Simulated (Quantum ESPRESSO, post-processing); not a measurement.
# GaN/Ga(1-x)Al(x)N (10-10) interfaces, on the lattice of GaN, stepped through the share x of Al, part 7 of 10

Aim: how the results for GaN/Ga(1-x)Al(x)N (10-10) interfaces, on the lattice of GaN change with the share x of Al.

Quantum ESPRESSO 7.5; plane-wave DFT, LDA, GBRV ultrasoft pseudopotentials.

So far. Step 5 (Relaxing cell and ions, 0.25):  The last row is no step: it is a fresh SCF in the final cell with a new plane-wave basis, +3 meV from the row before. Step 11 (Variable-cell relaxation, 0.5):  The last row is no step: it is a fresh SCF in the final cell with a new plane-wave basis, +3 meV from the row before.

## (13) SCF with pw.x, 0.5

System of this step: GaN/Ga(1-x)Al(x)N (10-10) superlattice, x = 2/4. The cell holds 32 atoms: 12 Ga, 16 N and 4 Al. Cell: a = 3.154 Å, b = 5.142 Å, c = 21.653 Å, α = 90.0°, β = 90.0°, γ = 90.0°. The structure's axis is c.

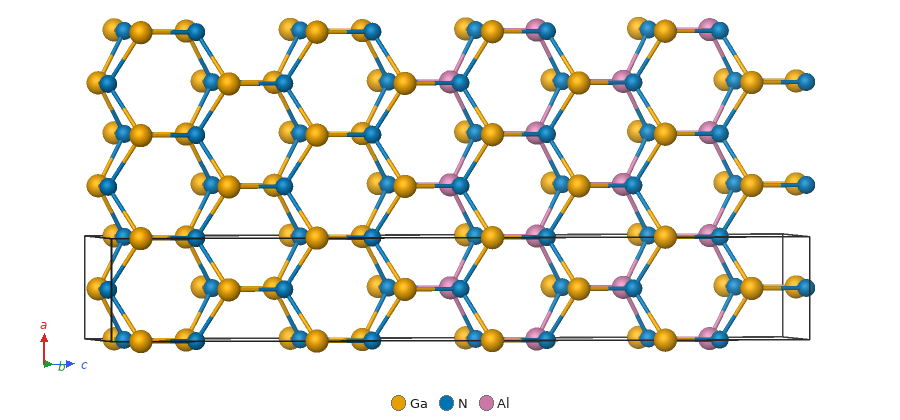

The cell of this step (gallium orange, nitrogen blue, aluminium pink). 3×1×1 cells are drawn. Some periodic images of atoms are drawn too.

m1.scf.in reads:

```
&control
  prefix = 'm1.scf'
  outdir = './out'
  pseudo_dir = './pseudo'
  calculation = 'scf'
  tprnfor = .true.
/
&system
  ibrav = 0
  nat = 32
  ntyp = 3
  ecutwfc = 40
  ecutrho = 200
  occupations = 'smearing'
  smearing = 'fd'
  degauss = 0.002
/
&electrons
  conv_thr = 1e-08
  mixing_beta = 0.4
  electron_maxstep = 160
  mixing_mode = 'TF'
  mixing_ndim = 12
/
ATOMIC_SPECIES
  Ga  69.7230  ga_lda_v1.4.uspp.F.UPF
  N   14.0070  n_lda_v1.2.uspp.F.UPF
  Al  26.9815  al_lda_v1.uspp.F.UPF
CELL_PARAMETERS angstrom
  3.15391494600000 0.00000000000000 0.00000000000000
  0.00000000000000 5.14194925300000 0.00000002900000
  0.00000000000000 0.00000000000000 21.65255162400000
ATOMIC_POSITIONS crystal
  Ga  0.500000000000 0.500307347800 0.000000000000
  N   0.500000000000 0.876692535000 0.000000041476
  Ga  0.000000000000 0.000307532300 0.042048105791
  N   0.000000000000 0.376692647100 0.042047885567
  Ga  0.000000000000 0.500307498000 0.126144573672
  N   0.000000000000 0.876692616000 0.126144811758
  Ga  0.500000000000 0.000307346400 0.168192705197
  N   0.500000000000 0.376692477400 0.168192644950
  Ga  0.500000000000 0.500307347800 0.252289468459
  N   0.500000000000 0.876692535000 0.252289509935
  Ga  0.000000000000 0.000307532300 0.294337574250
  N   0.000000000000 0.376692647100 0.294337354026
  Ga  0.000000000000 0.500307498000 0.378434042131
  N   0.000000000000 0.876692616000 0.378434280217
  Ga  0.500000000000 0.000307346400 0.420482173656
  N   0.500000000000 0.376692477400 0.420482113409
  Al  0.500000000000 0.499430363300 0.504578936918
  N   0.500000000000 0.869459750800 0.504937434548
  Ga  0.000000000000 0.001633758700 0.545610072878
  N   0.000000000000 0.383476102500 0.545312219443
  Al  0.000000000000 0.499430378900 0.628434202168
  N   0.000000000000 0.869459767900 0.628792700021
  Ga  0.500000000000 0.001633763700 0.669465339490
  N   0.500000000000 0.383476114100 0.669167484941
  Al  0.500000000000 0.499430363300 0.752289468459
  N   0.500000000000 0.869459750800 0.752647966089
  Ga  0.000000000000 0.001633758700 0.793320604419
  N   0.000000000000 0.383476102500 0.793022750984
  Al  0.000000000000 0.499430378900 0.876144733709
  N   0.000000000000 0.869459767900 0.876503231562
  Ga  0.500000000000 0.001633763700 0.917175871031
  N   0.500000000000 0.383476114100 0.916878016482
K_POINTS automatic
  6 5 1 0 0 0
```

Started as:

```sh
$ OMP_NUM_THREADS=1 mpirun -n 4 pw.x -nk 2 -in m1.scf.in > m1.scf.out
```

Output:

```text
[banner, memory and clock lines left out]
Program PWSCF v.7.5 starts
[...]
Message from routine setup:
[...]
number of electrons       =       320.00
     number of Kohn-Sham states=          192
     kinetic-energy cutoff     =      40.0000  Ry
     charge density cutoff     =     200.0000  Ry
[...]
number of k points=    12  Fermi-Dirac smearing, width (Ry)=  0.0020
[...]
Dense  grid:   113253 G-vectors     FFT dimensions: (  27,  45, 192)
[...]
Starting wfcs are  224 randomized atomic wfcs
[...]
estimated scf accuracy    <    2720.37980829 Ry
[...]
estimated scf accuracy    <     174.84482717 Ry
[...]
estimated scf accuracy    <      53.26188997 Ry
[...]
estimated scf accuracy    <       9.36867327 Ry
[...]
estimated scf accuracy    <       9.76757838 Ry
[...]
estimated scf accuracy    <       5.37182455 Ry
[...]
estimated scf accuracy    <       1.72528318 Ry
[...]
negative rho (up, down):  2.925E-04 0.000E+00
[...]
estimated scf accuracy    <       0.89865697 Ry
[...]
negative rho (up, down):  4.072E-04 0.000E+00
[...]
estimated scf accuracy    <       0.35697491 Ry
[...]
estimated scf accuracy    <       0.20374164 Ry
[...]
estimated scf accuracy    <       0.10412373 Ry
[...]
estimated scf accuracy    <       0.07057244 Ry
[...]
estimated scf accuracy    <       0.02877173 Ry
[...]
estimated scf accuracy    <       0.01969201 Ry
[...]
estimated scf accuracy    <       0.00376504 Ry
[...]
estimated scf accuracy    <       0.00083282 Ry
[...]
estimated scf accuracy    <       0.00033352 Ry
[...]
estimated scf accuracy    <       0.00032521 Ry
[...]
estimated scf accuracy    <       0.00007132 Ry
[...]
estimated scf accuracy    <       0.00006643 Ry
[...]
estimated scf accuracy    <       0.00003307 Ry
[...]
estimated scf accuracy    <       0.00002021 Ry
[...]
estimated scf accuracy    <       0.00001320 Ry
[...]
estimated scf accuracy    <       0.00000844 Ry
[...]
estimated scf accuracy    <       0.00000569 Ry
[...]
estimated scf accuracy    <       0.00000355 Ry
[...]
estimated scf accuracy    <       0.00000140 Ry
[...]
estimated scf accuracy    <       0.00000052 Ry
[...]
estimated scf accuracy    <       0.00000020 Ry
[...]
estimated scf accuracy    <       0.00000006 Ry
[...]
estimated scf accuracy    <       0.00000003 Ry
[...]
the Fermi energy is    10.6981 ev
!    total energy              =   -5330.64556223 Ry
     estimated scf accuracy    <          7.2E-09 Ry
     smearing contrib. (-TS)   =      -0.00000000 Ry
     internal energy E=F+TS    =   -5330.64556223 Ry
[...]
one-electron contribution =   -5790.09620792 Ry
     hartree contribution      =    3062.32281237 Ry
     xc contribution           =    -678.07146300 Ry
     ewald contribution        =   -1924.80070369 Ry
     convergence has been achieved in  32 iterations
[...]
Total force =     0.052985     Total SCF correction =     0.000685
[...]
```

It took 12 min on 4 MPI ranks of Arm Neoverse V1, shared host; peak memory 1.3 GiB; 47 min of CPU time.

Numbers from this step:

* free energy: -72527.1277 eV
* Fermi energy: 10.70 eV

## (14) The line-up

This step gave:

| Item | Value |
| --- | --- |
| mean potential in the stack, first crystal | 4.074 eV |
| slope of the running mean in the stack, first crystal | 3.19e-4 eV/Å |
| mean potential in the stack, second crystal | 4.076 eV |
| valence top over the bulk's mean potential, second crystal | 5.798 eV |
| conduction bottom over the bulk's mean potential, second crystal | 8.598 eV |
| slope of the running mean in the stack, second crystal | 1.51e-4 eV/Å |
| period along the stack, second crystal | 5.364 Å |

## (15) Relaxing cell and ions, 0.75

System of this step: Ga(1-x)Al(x)N, x = 3/4, ordered (10-10) cell. It takes space group Pm (No. 6, monoclinic). Conventional cell: a = 5.142 Å, b = 3.154 Å, c = 5.463 Å, α = 90.00°, β = 90.00°, γ = 90.00°. Nearest to Al lie 4 N at 1.93 to 1.94 Å. Nearest to N lie 1 Ga at 1.93 Å and 3 Al at 1.93 to 1.94 Å. Al has 4 N at 1.93 to 1.94 Å nearest. Nearest to N lie 4 Al at 1.93 to 1.94 Å. Nearest to N lie 2 Al at 1.93 to 1.94 Å and 2 Ga at 1.93 Å. Farther neighbours and most contacts between anions are not listed.

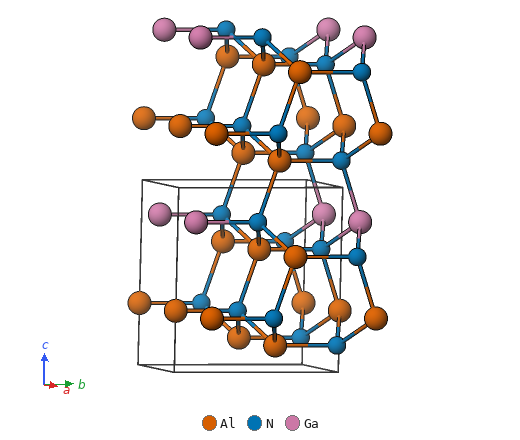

The cell of this step (aluminium orange, nitrogen blue, gallium pink). 2×1×2 cells are drawn. Some periodic images of atoms are drawn too.

m2.relax.in reads:

```
&control
  prefix = 'm2.relax'
  outdir = './out'
  pseudo_dir = './pseudo'
  nstep = 70
  forc_conv_thr = 0.0004
  calculation = 'vc-relax'
/
&system
  ibrav = 0
  nat = 8
  ntyp = 3
  ecutwfc = 48
  ecutrho = 240
  occupations = 'smearing'
  smearing = 'fd'
  degauss = 0.002
/
&electrons
  conv_thr = 1e-09
  mixing_beta = 0.4
  electron_maxstep = 120
/
&ions
/
&cell
  cell_dofree = 'z'
  press_conv_thr = 0.4
/
ATOMIC_SPECIES
  Al  26.9815  al_lda_v1.uspp.F.UPF
  N   14.0070  n_lda_v1.2.uspp.F.UPF
  Ga  69.7230  ga_lda_v1.4.uspp.F.UPF
CELL_PARAMETERS angstrom
  3.15391494600000 0.00000000000000 0.00000000000000
  0.00000000000000 5.14194925300000 0.00000000000000
  0.00000000000000 0.00000000000000 5.46271074000000
ATOMIC_POSITIONS crystal
  Al  0.500000000000 0.500000000000 0.166666666700
  N   0.500000000000 0.877000000000 0.166666666700
  Al  0.000000000000 0.000000000000 0.333333333300
  N   0.000000000000 0.377000000000 0.333333333300
  Al  0.000000000000 0.500000000000 0.666666666700
  N   0.000000000000 0.877000000000 0.666666666700
  Ga  0.500000000000 0.000000000000 0.833333333300
  N   0.500000000000 0.377000000000 0.833333333300
K_POINTS automatic
  5 3 3 0 0 0
```

Started as:

```sh
$ OMP_NUM_THREADS=1 mpirun -n 4 pw.x -nk 2 -in m2.relax.in > m2.relax.out
```

Output:

```text
[banner, memory and clock lines left out]
Program PWSCF v.7.5 starts
[...]
Message from routine setup:
[...]
number of electrons       =        48.00
     number of Kohn-Sham states=           29
     kinetic-energy cutoff     =      48.0000  Ry
     charge density cutoff     =     240.0000  Ry
[...]
number of k points=    15  Fermi-Dirac smearing, width (Ry)=  0.0020
[...]
Dense  grid:    37573 G-vectors     FFT dimensions: (  30,  48,  54)
[...]
Starting wfcs are   40 randomized atomic wfcs
[...]
estimated scf accuracy    <       2.80694411 Ry
[...]
estimated scf accuracy    <       0.12052832 Ry
[...]
estimated scf accuracy    <       0.02600418 Ry
[...]
estimated scf accuracy    <       0.00419868 Ry
[...]
estimated scf accuracy    <       0.00054646 Ry
[...]
estimated scf accuracy    <       0.00001595 Ry
[...]
estimated scf accuracy    <       0.00000569 Ry
[...]
estimated scf accuracy    <       0.00000111 Ry
[...]
estimated scf accuracy    <       0.00000018 Ry
[...]
estimated scf accuracy    <       0.00000012 Ry
[...]
the Fermi energy is     9.5946 ev
!    total energy              =    -516.26674489 Ry
     estimated scf accuracy    <          9.7E-10 Ry
     smearing contrib. (-TS)   =       0.00000000 Ry
     internal energy E=F+TS    =    -516.26674489 Ry
[...]
one-electron contribution =    -458.00027785 Ry
     hartree contribution      =     254.58662496 Ry
     xc contribution           =     -82.36069700 Ry
     ewald contribution        =    -230.49239500 Ry
     convergence has been achieved in  11 iterations
[...]
Total force =     0.061708     Total SCF correction =     0.000043
[...]
estimated scf accuracy    <       0.00227965 Ry
[...]
estimated scf accuracy    <       0.00015917 Ry
[...]
estimated scf accuracy    <       0.00002571 Ry
[...]
estimated scf accuracy    <       0.00000362 Ry
[...]
estimated scf accuracy    <       0.00000036 Ry
[...]
estimated scf accuracy    <       0.00000004 Ry
[...]
estimated scf accuracy    <          3.8E-09 Ry
[...]
the Fermi energy is     9.8232 ev
!    total energy              =    -516.27393905 Ry
     estimated scf accuracy    <          4.0E-10 Ry
     smearing contrib. (-TS)   =       0.00000000 Ry
     internal energy E=F+TS    =    -516.27393905 Ry
[...]
one-electron contribution =    -453.11025877 Ry
     hartree contribution      =     252.46553101 Ry
     xc contribution           =     -82.45027484 Ry
     ewald contribution        =    -233.17893645 Ry
     convergence has been achieved in   8 iterations
[...]
Total force =     0.038120     Total SCF correction =     0.000051
[...]
estimated scf accuracy    <       0.00167454 Ry
[...]
estimated scf accuracy    <       0.00011384 Ry
[...]
estimated scf accuracy    <       0.00001740 Ry
[...]
estimated scf accuracy    <       0.00000264 Ry
[...]
estimated scf accuracy    <       0.00000031 Ry
[...]
estimated scf accuracy    <       0.00000003 Ry
[...]
estimated scf accuracy    <          3.1E-09 Ry
[...]
the Fermi energy is     9.9551 ev
!    total energy              =    -516.27611444 Ry
     estimated scf accuracy    <          2.4E-10 Ry
     smearing contrib. (-TS)   =       0.00000000 Ry
     internal energy E=F+TS    =    -516.27611444 Ry
[...]
one-electron contribution =    -449.20234794 Ry
     hartree contribution      =     250.70765598 Ry
     xc contribution           =     -82.50508087 Ry
     ewald contribution        =    -235.27634161 Ry
     convergence has been achieved in   8 iterations
[...]
Total force =     0.018666     Total SCF correction =     0.000033
[...]
estimated scf accuracy    <       0.00011987 Ry
[...]
estimated scf accuracy    <       0.00001547 Ry
[...]
estimated scf accuracy    <       0.00000152 Ry
[...]
estimated scf accuracy    <       0.00000021 Ry
[...]
estimated scf accuracy    <       0.00000004 Ry
[...]
estimated scf accuracy    <          2.2E-09 Ry
[...]
the Fermi energy is     9.9601 ev
!    total energy              =    -516.27641680 Ry
     estimated scf accuracy    <          2.0E-10 Ry
     smearing contrib. (-TS)   =       0.00000000 Ry
     internal energy E=F+TS    =    -516.27641680 Ry
[...]
one-electron contribution =    -448.52599382 Ry
     hartree contribution      =     250.37510462 Ry
     xc contribution           =     -82.50652840 Ry
     ewald contribution        =    -235.61899919 Ry
     convergence has been achieved in   7 iterations
[...]
Total force =     0.008028     Total SCF correction =     0.000087
[...]
estimated scf accuracy    <       0.00002981 Ry
[...]
estimated scf accuracy    <       0.00000447 Ry
[...]
estimated scf accuracy    <       0.00000030 Ry
[...]
estimated scf accuracy    <       0.00000005 Ry
[...]
estimated scf accuracy    <          5.2E-09 Ry
[...]
estimated scf accuracy    <          4.5E-10 Ry
[...]
estimated scf accuracy    <          4.2E-11 Ry
[...]
the Fermi energy is     9.9496 ev
!    total energy              =    -516.27647791 Ry
     estimated scf accuracy    <          4.7E-12 Ry
     smearing contrib. (-TS)   =       0.00000000 Ry
     internal energy E=F+TS    =    -516.27647791 Ry
[...]
one-electron contribution =    -448.41295030 Ry
     hartree contribution      =     250.31444485 Ry
     xc contribution           =     -82.50499462 Ry
     ewald contribution        =    -235.67297784 Ry
     convergence has been achieved in   8 iterations
[...]
Total force =     0.003032     Total SCF correction =     0.000007
[...]
estimated scf accuracy    <       0.00000373 Ry
[...]
estimated scf accuracy    <       0.00000035 Ry
[...]
estimated scf accuracy    <       0.00000004 Ry
[...]
estimated scf accuracy    <          4.4E-09 Ry
[...]
estimated scf accuracy    <          9.7E-10 Ry
[...]
estimated scf accuracy    <          3.5E-11 Ry
[...]
the Fermi energy is     9.9477 ev
!    total energy              =    -516.27648767 Ry
     estimated scf accuracy    <          6.7E-12 Ry
     smearing contrib. (-TS)   =       0.00000000 Ry
     internal energy E=F+TS    =    -516.27648767 Ry
[...]
one-electron contribution =    -448.43893140 Ry
     hartree contribution      =     250.32903459 Ry
     xc contribution           =     -82.50516617 Ry
     ewald contribution        =    -235.66142468 Ry
     convergence has been achieved in   7 iterations
[...]
Total force =     0.002069     Total SCF correction =     0.000033
[...]
estimated scf accuracy    <       0.00000500 Ry
[...]
estimated scf accuracy    <       0.00000045 Ry
[...]
estimated scf accuracy    <       0.00000007 Ry
[...]
estimated scf accuracy    <          7.9E-09 Ry
[...]
estimated scf accuracy    <          1.6E-09 Ry
[...]
estimated scf accuracy    <          5.6E-11 Ry
[...]
the Fermi energy is     9.9479 ev
!    total energy              =    -516.27649504 Ry
     estimated scf accuracy    <          9.1E-12 Ry
     smearing contrib. (-TS)   =       0.00000000 Ry
     internal energy E=F+TS    =    -516.27649504 Ry
[...]
one-electron contribution =    -448.47048719 Ry
     hartree contribution      =     250.34859316 Ry
     xc contribution           =     -82.50592103 Ry
     ewald contribution        =    -235.64867998 Ry
     convergence has been achieved in   7 iterations
[...]
Total force =     0.001684     Total SCF correction =     0.000027
[...]
estimated scf accuracy    <       0.00000163 Ry
[...]
estimated scf accuracy    <       0.00000021 Ry
[...]
estimated scf accuracy    <       0.00000003 Ry
[...]
estimated scf accuracy    <          4.2E-09 Ry
[...]
estimated scf accuracy    <          6.5E-10 Ry
[...]
estimated scf accuracy    <          2.5E-11 Ry
[...]
the Fermi energy is     9.9484 ev
!    total energy              =    -516.27649862 Ry
     estimated scf accuracy    <          5.6E-12 Ry
     smearing contrib. (-TS)   =       0.00000000 Ry
     internal energy E=F+TS    =    -516.27649862 Ry
[...]
one-electron contribution =    -448.48092227 Ry
     hartree contribution      =     250.35565555 Ry
     xc contribution           =     -82.50635566 Ry
     ewald contribution        =    -235.64487624 Ry
     convergence has been achieved in   7 iterations
[...]
Total force =     0.001536     Total SCF correction =     0.000018
[...]
estimated scf accuracy    <       0.00000188 Ry
[...]
estimated scf accuracy    <       0.00000033 Ry
[...]
estimated scf accuracy    <       0.00000004 Ry
[...]
estimated scf accuracy    <          6.0E-09 Ry
[...]
estimated scf accuracy    <          4.8E-10 Ry
[...]
estimated scf accuracy    <          3.3E-11 Ry
[...]
the Fermi energy is     9.9484 ev
!    total energy              =    -516.27650251 Ry
     estimated scf accuracy    <          6.7E-12 Ry
     smearing contrib. (-TS)   =       0.00000000 Ry
     internal energy E=F+TS    =    -516.27650251 Ry
[...]
one-electron contribution =    -448.47843105 Ry
     hartree contribution      =     250.35468130 Ry
     xc contribution           =     -82.50649821 Ry
     ewald contribution        =    -235.64625455 Ry
     convergence has been achieved in   7 iterations
[...]
Total force =     0.001125     Total SCF correction =     0.000022
[...]
estimated scf accuracy    <       0.00000079 Ry
[...]
estimated scf accuracy    <       0.00000011 Ry
[...]
estimated scf accuracy    <       0.00000002 Ry
[...]
estimated scf accuracy    <          1.6E-09 Ry
[...]
estimated scf accuracy    <          2.7E-10 Ry
[...]
the Fermi energy is     9.9477 ev
!    total energy              =    -516.27650521 Ry
     estimated scf accuracy    <          8.3E-12 Ry
     smearing contrib. (-TS)   =       0.00000000 Ry
     internal energy E=F+TS    =    -516.27650521 Ry
[...]
one-electron contribution =    -448.46731148 Ry
     hartree contribution      =     250.34779795 Ry
     xc contribution           =     -82.50626423 Ry
     ewald contribution        =    -235.65072745 Ry
     convergence has been achieved in   6 iterations
[...]
Total force =     0.000701     Total SCF correction =     0.000011
[...]
number of electrons       =        48.00
     number of Kohn-Sham states=           29
     kinetic-energy cutoff     =      48.0000  Ry
     charge density cutoff     =     240.0000  Ry
[...]
number of k points=    15  Fermi-Dirac smearing, width (Ry)=  0.0020
[...]
```

Wall time 86 s (4 MPI ranks); peak memory 0.37 GiB.

The steps of the relaxation:

```
step  energy less that of the first step (eV)  largest force (eV/Å)  volume (Å³)
   1                                   0.0000                0.9596        88.59
   2                                  -0.0979                0.6256        87.13
   3                                  -0.1275                0.2335        86.22
   4                                  -0.1316                0.1342        86.16
   5                                  -0.1324                0.0477        86.17
   6                                  -0.1326                0.0266        86.17
   7                                  -0.1327                0.0261        86.16
   8                                  -0.1327                0.0214        86.15
   9                                  -0.1328                0.0149        86.15
  10                                  -0.1328                0.0082        86.15
  11                                  -0.1294                0.0083        86.15
```

```
     cell as run  before  after  change
           a (Å)   3.154  3.154  +0.0 %
           b (Å)   5.142  5.142  +0.0 %
           c (Å)   5.463  5.312  -2.7 %
volume (Å³/atom)   11.07  10.77  -2.7 %
```

The atoms that moved most (Å, as changes of fractional coordinates times the final cell):

```
atom     dx      dy      dz  length
  N2  0.000  -0.016   0.050   0.052
  N8  0.000   0.044  -0.012   0.046
  N6  0.000  -0.026  -0.021   0.034
  N4  0.000  -0.014  -0.015   0.020
 Al1  0.000  -0.001   0.013   0.014
 Ga7  0.000   0.010  -0.004   0.011
 Al3  0.000   0.002  -0.008   0.008
```

Final coordinates:

```cif
data_structure
_symmetry_space_group_name_H-M 'P 1'
_symmetry_Int_Tables_number 1
_cell_length_a 3.1539
_cell_length_b 5.1419
_cell_length_c 5.3125
_cell_angle_alpha 90.000
_cell_angle_beta 90.000
_cell_angle_gamma 90.000
_cell_volume 86.15
loop_
_atom_site_label
_atom_site_type_symbol
_atom_site_fract_x
_atom_site_fract_y
_atom_site_fract_z
_atom_site_occupancy
Al1 Al 0.50000 0.49985 0.16921 1
N2 N 0.50000 0.87386 0.17602 1
Al3 Al 0.00000 0.00035 0.33189 1
N4 N 0.00000 0.37428 0.33054 1
Al5 Al 0.00000 0.50023 0.66600 1
N6 N 0.00000 0.87185 0.66267 1
Ga7 Ga 0.50000 0.00201 0.83256 1
N8 N 0.50000 0.38557 0.83112 1
```

 The last row is no step: it is a fresh SCF in the final cell with a new plane-wave basis, +3 meV from the row before.

Numbers from this step:

```
free energy  : -7024.2963 eV
Fermi energy : 9.948 eV
```

(Continued in part 8 of 10.)

[Logs are printed without paths, hosts, clocks, repeated set-up lines and the standing remarks that a program may print on its own settings, such as how far it seeks lower states.]

[Hosts, paths, dates, database ids (printed as entryN), source tags and the programs' standing remarks are cut or masked in the printed files.]

[Maps of the electrostatic potential energy from the unnamed code leave out the sawtooth potential of an applied field or a dipole correction, so their vacuum need not be flat; planar profiles and work functions include it.]
